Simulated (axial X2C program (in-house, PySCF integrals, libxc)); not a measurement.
**Relativistic diatomic calculation for OsN⁺**

System: OsN⁺, single determinant with M_S = 1 and |Λ| = 2.
Method: B3LYP, spin-free X2C-1e, Os dyall-cv3z, N dyall-av3z (cores contracted) (axial X2C program (in-house, PySCF integrals, libxc)).

The input:
```
{"zs": [76, 7], "q": 1, "bas": ["dyall-cv3z", "dyall-av3z"], "levels": ["PBE0", "HF", "B3LYP"], "cc": true, "r0": 1.76, "thr": -2.0, "nmax": 90, "npts": 10, "nst": 2, "ntry": 6}
```

The line is the task of a batch: nuclear charges, charge, bases, the levels to run, a first guess of the distance and further settings. This report covers B3LYP without spin-orbit coupling. The log is that of the reference distance 1.594 Å.

The run was one of a batch that the task file lists, launched with:
```bash
python <driver script> task.json out
```

The program's output:
```
spin-free X2C-1e  B3LYP
basis functions 235  fitting functions 1171  grid points 5074
iter        total energy     max residual
   1     -17310.490501461     1.54e-01
   2     -17310.491236049     1.47e-02
   3     -17310.491897360     4.14e-02
   4     -17310.492093691     2.93e-03
   5     -17310.492189253     8.51e-03
   6     -17310.492209274     2.61e-03
   7     -17310.492215520     1.99e-03
   8     -17310.492218007     7.38e-04
   9     -17310.492218571     2.28e-04
  10     -17310.492218581     3.29e-05
  11     -17310.492218582     3.24e-06
converged
one-electron -24065.76553633  Coulomb 6930.37638504  exact exchange -69.10849927  xc functional -282.60829212  nuclear repulsion 176.61372410
```

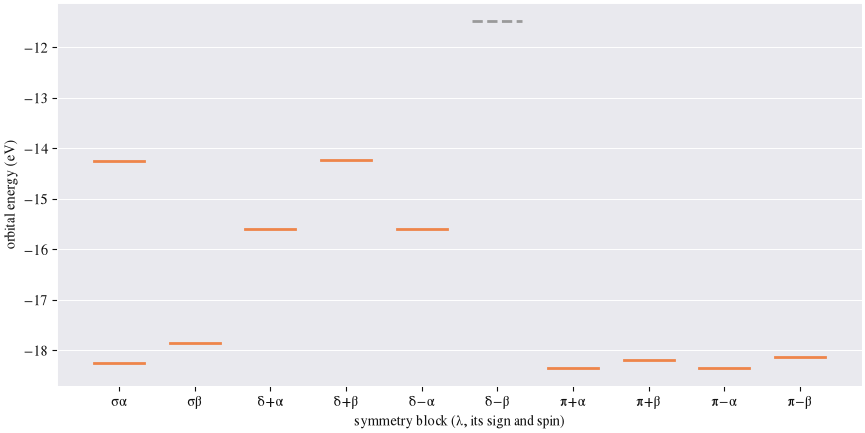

**Figure 1.** Orbital energies near the frontier at 1.59 Å, filled (solid) and empty (dashed); a label such as π−α means λ = −1 and α spin. The highest filled orbital (δ+β; 96 % Os d) lies at −14.22 eV, the lowest empty one (δ−β; 96 % Os d, 2 % N d) at −11.47 eV.

Outcome:

- outcome: not converged in a step after the SCF shown
- largest ⟨S²⟩ along the curve: 2.08
- hardware: 1 thread of INTEL XEON PLATINUM @ 2.30GHz (Emerald Rapids), 24 GiB of memory available, shared host
- wall time: 13 s
- peak memory: 0.78 GiB

Diagnosis:

The SCF whose log is shown converged, but a later step did not. The run therefore gave no full result.
